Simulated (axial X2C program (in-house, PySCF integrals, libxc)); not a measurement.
## Relativistic diatomic calculation for SC⁻

SC⁻, single determinant with M_S = 1/2 and |Λ| = 1. Computed at this level: PBE0, spin-free X2C-1e, S dyall-av3z, C dyall-av3z (cores contracted) (axial X2C program (in-house, PySCF integrals, libxc)).

**Input**
```
{"zs": [16, 6], "q": -1, "bas": ["dyall-av3z", "dyall-av3z"], "levels": ["PBE0", "HF", "BLYP"], "cc": true, "r0": 1.61, "thr": -2.0, "nmax": 90, "npts": 10, "nst": 2, "ntry": 6}
```

The line is the task of a batch: nuclear charges, charge, bases, the levels to run, a first guess of the distance and further settings. This report covers PBE0 without spin-orbit coupling. The log is that of the reference distance 1.627 Å.

Launched within a batch (the task file carries these settings):
```bash
python <driver script> task.json out
```

**Log**
```
spin-free X2C-1e  PBE0
basis functions 120  fitting functions 616  grid points 4349
iter        total energy     max residual
   1       -434.663649375     1.46e+00
   2       -436.172426909     1.06e+00
   3       -436.861910803     2.18e-01
   4       -437.090633899     1.78e-01
   5       -437.114975026     7.82e-02
   6       -437.147744721     9.78e-02
   7       -437.172845735     1.97e-02
   8       -437.173606086     8.50e-03
   9       -437.173747050     4.90e-03
  10       -437.173792088     1.06e-03
  11       -437.173798634     6.91e-04
  12       -437.173799549     3.17e-04
  13       -437.173799705     6.78e-05
  14       -437.173799725     4.82e-05
  15       -437.173799729     1.29e-05
converged
one-electron -669.86651834  Coulomb 232.57461468  exact exchange -7.59118542  xc functional -23.51444282  nuclear repulsion 31.22373217
```

**The points of the curve**

| R (Å) | E (hartree) | dipole (D; origin at the first atom, positive when the second is positive) | highest filled (eV) | lowest empty (eV) |
| --- | --- | --- | --- | --- |
| 1.529 | −437.167529 | −4.93 | 2.07 | 3.39 |
| 1.578 | −437.172529 | −4.91 | 1.91 | 3.43 |
| 1.627 | −437.173800 | −4.86 | 1.73 | 3.46 |
| 1.684 | −437.171713 | −4.77 | 1.52 | 3.49 |
| 1.741 | −437.166779 | −4.66 | 1.31 | 3.46 |

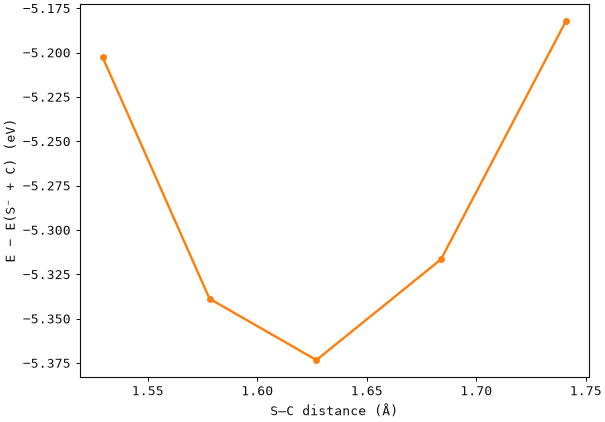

Energy at 5 bond lengths, for one set of occupations held fixed; the line joins the points. A polynomial of degree 3 through 5 points gives rₑ = 1.622 Å, ωₑ = 1021 cm⁻¹ and Bₑ = 0.7343 cm⁻¹. The minimum lies 5.37 eV below S⁻ + C, each computed as one determinant at the same level.

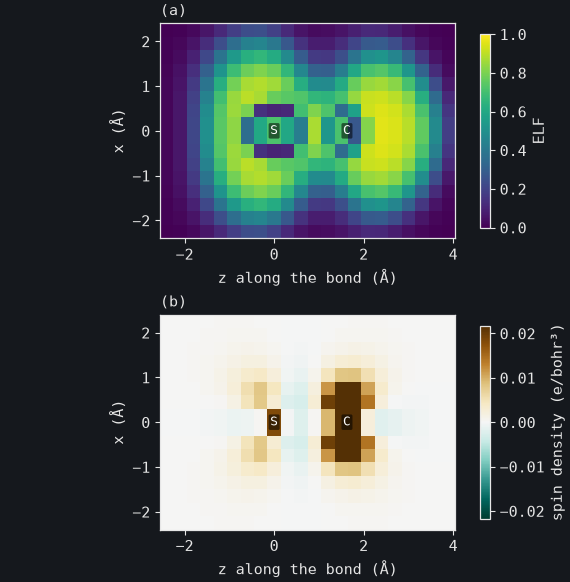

(a) electron localisation function; (b) spin density, in a plane that holds the axis, at 1.63 Å, on points 0.3 Å apart (one half computed, the other mirrored); the structure near the nuclei is finer than these points.

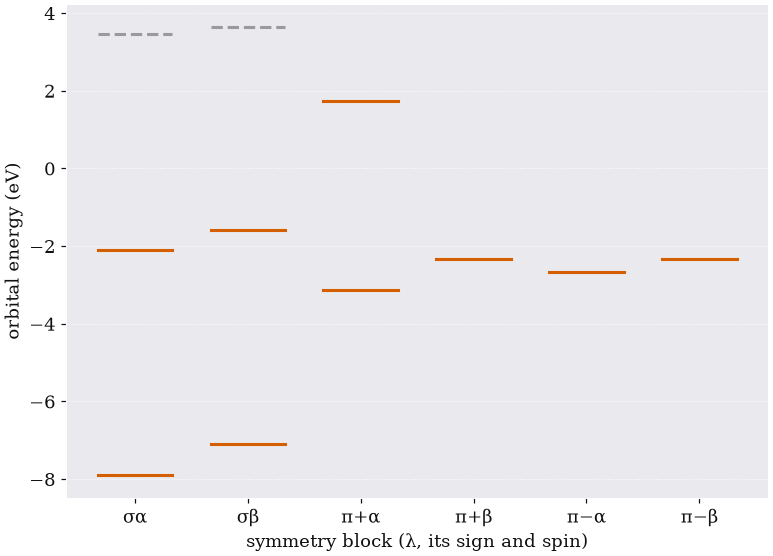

Orbital energies near the frontier at 1.63 Å, filled (solid) and empty (dashed); a label such as π−α means λ = −1 and α spin. The highest filled orbital (π+α; 43 % C p, 23 % S p) lies at 1.73 eV, the lowest empty one (σα; 55 % C p, 33 % S p) at 3.46 eV. A filled level above zero is held only by the finite basis .

**Key numbers**

- outcome: converged; a filled level lies above zero
- bond length rₑ: 1.622 Å
- ωₑ: 1021 cm⁻¹
- energy at the minimum: −437.17381 hartree
- depth below the fragments: 5.37 eV
- largest ⟨S²⟩ along the curve: 0.77
- hardware: 1 thread of Intel Xeon (Sapphire Rapids), 192 GiB of memory available, shared host
- wall time: 12 s
- peak memory: 0.58 GiB

**Remarks**

The highest filled level (PBE0, up to 2.07 eV) lies above zero. That is common for anions, where the functional's self-interaction leaves the outer electrons unbound; only the finite basis holds them, so such levels depend on it. Limits: 5 of the 10 points asked for were kept.
